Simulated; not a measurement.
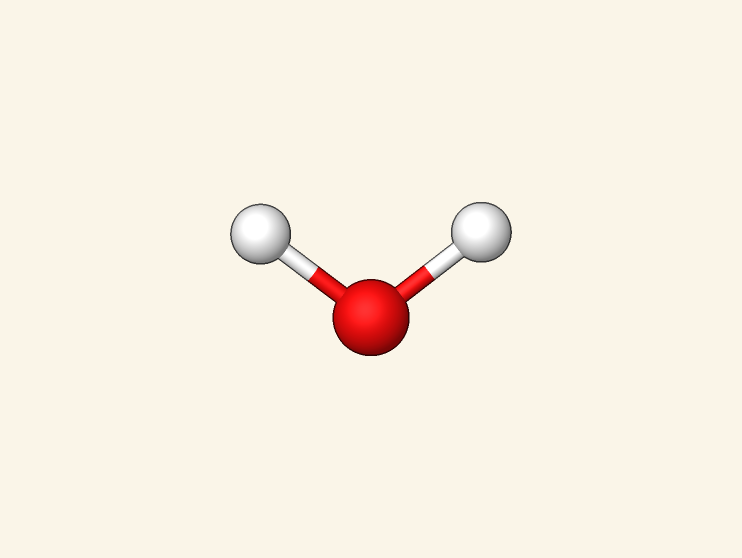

A ball-and-stick model of a molecule. Every bond is drawn as one stick, whatever its order. Colours: hydrogen white, oxygen red.

The geometry was computed by an optimisation with PBE0-D4/def2-TZVP.

Count the atoms of each element.

Answer. H₂O, 3 atoms: 2 hydrogen and 1 oxygen.

Which point group does it belong to?

Answer. C2v.

Count the bonded pairs by element.

Answer. 2 O–H. Sticks follow a distance rule.

The parts below concern this one geometry. Atoms keep their numbers from picture to picture.

Electronic properties

Level of theory: RKS PBE0-D4/def2-TZVPP.

Give the HOMO energy (Kohn–Sham orbital) at this level.

Answer. −8.90 eV.

Estimate the HOMO–LUMO gap.

Answer. 9.75 eV.

Charges

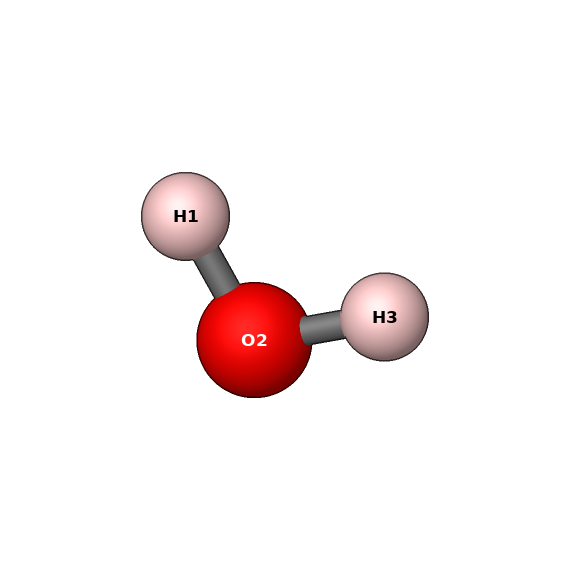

The questions are on Mulliken charges. Method: RKS PBE0-D4/def2-TZVP.

Give the Mulliken charges atom by atom.

```tsv
atom	value (e)
H1	0.32
O2	−0.65
H3	0.32
```

Dipole moment

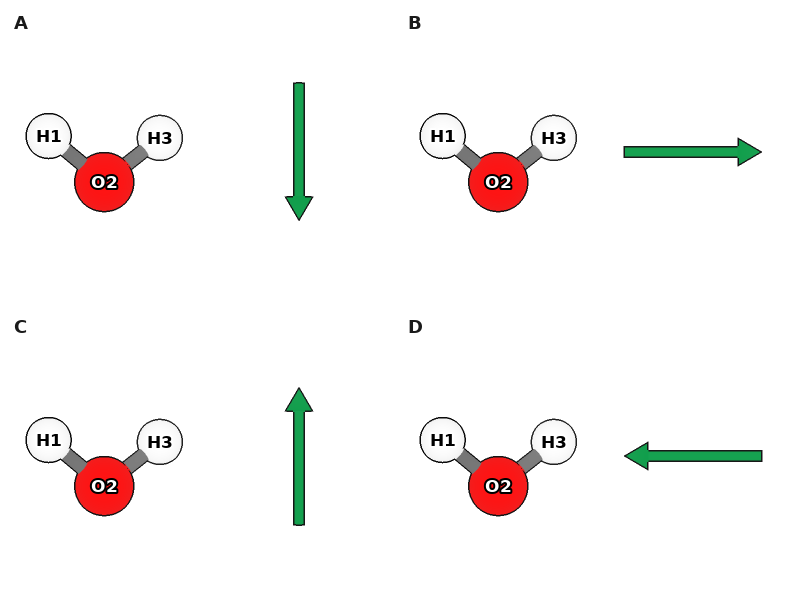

The same molecule four times, each with an arrow. Method: RKS PBE0-D4/def2-TZVP.

Which arrow points along the dipole moment, from the negative to the positive end?

Answer. C. The dipole moment is 2.07 D; it points from the side of O2 to the side of H1, H3 (the outermost atoms at the two ends).

Mulliken values depend strongly on the basis set and can even reverse the polarity of a bond.

Wall times with 3 atoms in the input: PBE0-D4/def2-TZVPP, 0.15 s; PBE0-D4/def2-TZVP relaxation, 0.65 s; PBE0-D4/def2-TZVP vibrational analysis, 1.1 s. They ran on 4 threads (processor not recorded). The times give a sense of scale, and aren't a controlled comparison. The program was a development build.
